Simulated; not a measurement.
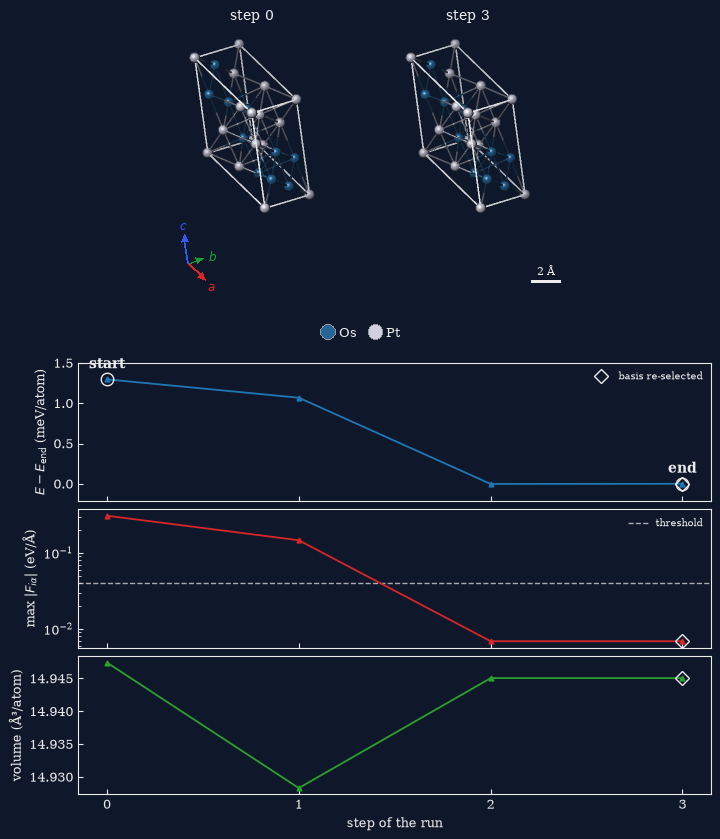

First and last geometry of a relaxation of a crystal of OsPt (a generated structure, set up in C2) (coarse preliminary run), with the history of the run. The picture is a ball-and-stick view of the cell of the calculation, seen slightly off an axis.

Case: elements placed on the fcc lattice with like neighbours, relaxed further on a centred mesh.

The calculation used DFT PBE, scalar-relativistic, plane waves, PAW. Settings: plane-wave cutoff 420 eV; k-point mesh 4 × 4 × 4; occupations gaussian; smearing width 0.1 eV; no spin polarisation; cell and atoms relaxed; force threshold 0.04 eV/Å; at most 25 steps.

Q: Did the run converge, and what did it change?

A: It converged. The largest moves relative to the cell, 0.030 Å, are those of Os atoms. By element the largest moves are Os 0.030 Å, Pt 0.014 Å. The drawn cell changes at constant volume: a = b 7.304 → 7.312 Å (+0.1 %), c 7.318 → 7.315 Å (0.0 %), β 106.8° → 106.5°, γ 114.6° → 115.1°. Near-neighbour distances that change, for instance: Os–Pt 2.910 → 2.884 Å, Os–Pt 2.811 → 2.836 Å, Os–Pt 2.685 → 2.665 Å, Pt–Pt 2.817 → 2.798 Å. The space group stays C2 (No. 5). After 2 accepted moves (3 points after the start) the energy has fallen by 1.3 meV per atom. The largest force component goes from 0.31 to 0.0069 eV/Å. Pressure: −0.13 GPa at the start and 0.00 GPa at the end. The SCF was repeated once at an unchanged geometry on a basis and grid sized afresh for the cell, which shifted the energy by less than 0.05 meV per atom at most. The run took 6.6 min on 4 threads of Arm Neoverse V1, with other jobs on the host, peak memory 2.4 GiB.
